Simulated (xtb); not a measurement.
**CH3AlClFS (SMILES C[S][Al]([F])[Cl]) at GFN2-xTB**

What is the vertical singlet–triplet gap of CH3AlClFS at GFN2-xTB? 

The calculation is run with xtb 6.7.1.

6 further runs of the same task are left out: 1 that didn't finish, 5 set aside as unsound or not needed.

**1. The molecule**

CH3AlClFS: 8 atoms, total charge 0, spin state singlet. As SMILES, `C[S][Al]([F])[Cl]`. The shape is that of a PBE0-D4/def2-TZVP optimisation. This is one conformer, not always the lowest.

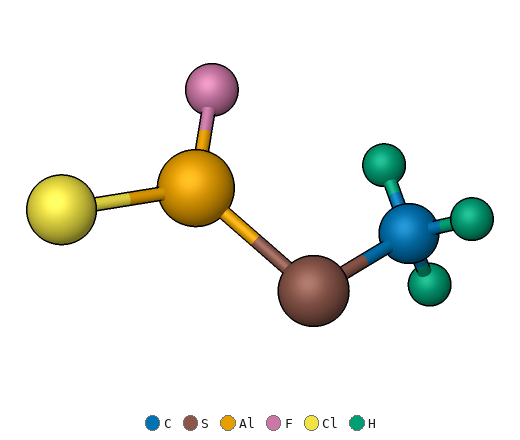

Viewed from a chosen angle; carbon blue, sulfur brown, aluminium amber, fluorine pink, chlorine yellow, hydrogen teal.

**2. Energy and gradient at GFN2-xTB**

xtb.inp reads:

```
$chrg 0
$spin 0
$end
```

input.xyz reads:

```xyz
8
CH3AlClFS
C      0.03480     1.39810     0.28000
S     -0.49930     0.36630    -1.13110
Al    -0.04610    -1.60050    -0.40410
F      0.61130    -1.77880     1.09180
Cl    -0.41860    -3.28960    -1.55050
H      0.42800     0.79830     1.09830
H      0.80650     2.08150    -0.07040
H     -0.82450     1.96770     0.63000
```

The run is started by

```sh
$ xtb input.xyz --gfn2 --grad --json --input xtb.inp > input.out 2> xtb.err
```

Log:

```text
* xtb version 6.7.1
[...]
          :  # basis functions                  41          :
[...]
          :  # electrons                        30          :
[...]
          :  Hamiltonian                  GFN2-xTB          :
[...]
          :  net charge                          0          :
          :  unpaired electrons                  0          :
[...]
   *** convergence criteria satisfied after 15 iterations ***
[...]
         ::                     SUMMARY                     ::
         :::::::::::::::::::::::::::::::::::::::::::::::::::::
         :: total energy             -17.447418991531 Eh    ::
         :: gradient norm              0.037968291072 Eh/a0 ::
         :: HOMO-LUMO gap              3.382673127330 eV    ::
         ::.................................................::
         :: SCC energy               -17.542481046917 Eh    ::
         :: -> isotropic ES            0.051270804181 Eh    ::
         :: -> anisotropic ES          0.000772884235 Eh    ::
         :: -> anisotropic XC          0.002013908473 Eh    ::
         :: -> dispersion             -0.005110199438 Eh    ::
         :: repulsion energy           0.095062055387 Eh    ::
         :: add. restraining           0.000000000000 Eh    ::
         :: total charge               0.000000000000 e     ::
         :::::::::::::::::::::::::::::::::::::::::::::::::::::
[...]
        15        2.0000           -0.3979685             -10.8293 (HOMO)
        16                         -0.2736576              -7.4466 (LUMO)
[...]
     #   Z          covCN         q      C6AA      α(0)
     1   6          3.749    -0.061    21.742     6.650
     2  16          1.810    -0.181   148.695    20.524
     3  13          2.289     0.439   109.653    22.641
     4   9          0.672    -0.261    11.905     4.073
     5  17          0.768    -0.163   104.095    15.607
     6   1          0.925     0.083     1.945     2.181
     7   1          0.925     0.072     2.065     2.247
     8   1          0.925     0.072     2.064     2.247
[...]
     #   Z sym  total        # sym  WBO       # sym  WBO       # sym  WBO
 ---------------------------------------------------------------------------
     1   6      3.969 --     7      0.982     8      0.982     2      0.967
                             6      0.963
     2  16      2.370 --     3      1.241     1      0.967
     3  13      3.838 --     5      1.294     2      1.241     4      1.211
     4   9      1.301 --     3      1.211
     5  17      1.433 --     3      1.294
     6   1      0.993 --     1      0.963
     7   1      0.994 --     1      0.982
     8   1      0.994 --     1      0.982
 ---------------------------------------------------------------------------
[...]
molecular dipole:
                 x           y           z       tot (Debye)
 q only:        0.021       0.954       0.207
   full:        0.113       0.625       0.366       1.864
molecular quadrupole (traceless):
[...]
          | TOTAL ENERGY              -17.447418991531 Eh   |
          | GRADIENT NORM               0.037968291072 Eh/α |
          | HOMO-LUMO GAP               3.382673127330 eV   |
           -------------------------------------------------
[...]
```

Standard error:

```text
normal termination of xtb
```

Run time: 0.021 s. Hardware: 1 thread of Arm Neoverse V2, shared host.

**3. The triplet: a single-point energy at GFN2-xTB**

coord reads:

```
$coord
      0.065762469137      2.642026094839      0.529123314895  c
     -0.943540254026      0.692206679450     -2.137469219564  s
     -0.087116374345     -3.024506662464     -0.763638326961  al
      1.155189579984     -3.361444830484      2.063202982866  f
     -0.791039355768     -6.216443059569     -2.930020356232  cl
      0.808802781340      1.508568365289      2.075486202676  h
      1.524064119511      3.933464928409     -0.133036719174  h
     -1.558079189754      3.718414095426      1.190527458514  h
$end
```

The run is started by

```sh
$ xtb coord --sp --pop --gfn 2 -u 2 --parallel 1 | tee coord.out
```

Log, cut to the lines that bear on the results:

```text
* xtb version 6.7.1
[...]
          :  # basis functions                  41          :
[...]
          :  # electrons                        30          :
[...]
          :  Hamiltonian                  GFN2-xTB          :
[...]
          :  net charge                          0          :
          :  unpaired electrons                  2          :
[...]
   *** convergence criteria satisfied after 28 iterations ***
[...]
         ::                     SUMMARY                     ::
         :::::::::::::::::::::::::::::::::::::::::::::::::::::
         :: total energy             -17.293297451138 Eh    ::
         :: gradient norm              0.097942682724 Eh/a0 ::
         :: HOMO-LUMO gap              0.681371375242 eV    ::
         ::.................................................::
         :: SCC energy               -17.388359506522 Eh    ::
         :: -> isotropic ES            0.039770730727 Eh    ::
         :: -> anisotropic ES         -0.001424461127 Eh    ::
         :: -> anisotropic XC          0.002175489930 Eh    ::
         :: -> dispersion             -0.005056110500 Eh    ::
         :: repulsion energy           0.095062055384 Eh    ::
         :: add. restraining           0.000000000000 Eh    ::
         :: total charge               0.000000000026 e     ::
         :::::::::::::::::::::::::::::::::::::::::::::::::::::
[...]
        16        1.0000           -0.2588161              -7.0427 (HOMO)
        17        0.0000           -0.2337762              -6.3614 (LUMO)
[...]
molecular dipole:
                 x           y           z       tot (Debye)
 q only:       -0.205       1.872      -0.164
   full:       -0.125       1.689      -0.011       4.305
molecular quadrupole (traceless):
[...]
          | TOTAL ENERGY              -17.293297451138 Eh   |
          | GRADIENT NORM               0.097942682724 Eh/α |
          | HOMO-LUMO GAP               0.681371375242 eV   |
           -------------------------------------------------
[...]
```

Standard error:

```text
normal termination of xtb
```

It took 0.029 s on 1 thread of Arm Neoverse V2, shared host.

**4. What came out**

At GFN2-xTB:

```
                                        quantity          value
                           singlet: total energy   -17.44742 Eh
                          singlet: dipole moment         1.86 D
                            singlet: HOMO energy      -10.83 eV
                            singlet: LUMO energy       -7.45 eV
                          singlet: HOMO–LUMO gap        3.38 eV
                      singlet: dispersion energy  -13.42 kJ/mol
               singlet: largest force on an atom     1.550 eV/Å
         singlet: mean polarisability (D4 model)     76.2 bohr³
                           triplet: total energy   -17.29330 Eh
                          triplet: dipole moment         4.30 D
            triplet: HOMO energy (partly filled)       -7.04 eV
                            triplet: LUMO energy       -6.36 eV
                      triplet: dispersion energy  -13.27 kJ/mol
         triplet: mean polarisability (D4 model)     75.9 bohr³
vertical energy of the triplet above the singlet       4.194 eV
```

The method runs without spin polarisation, so open shells lack the exchange term that lowers high spin: such gaps come out too high and can have the wrong sign. The largest force (singlet) is 1.55 eV/Å: the shape isn't a stationary point for this species at this level. At this shape the triplet lies 4.19 eV (97 kcal/mol) above the singlet. Mulliken charges (triplet) run from -0.33 on F4 to +0.31 on Al3.
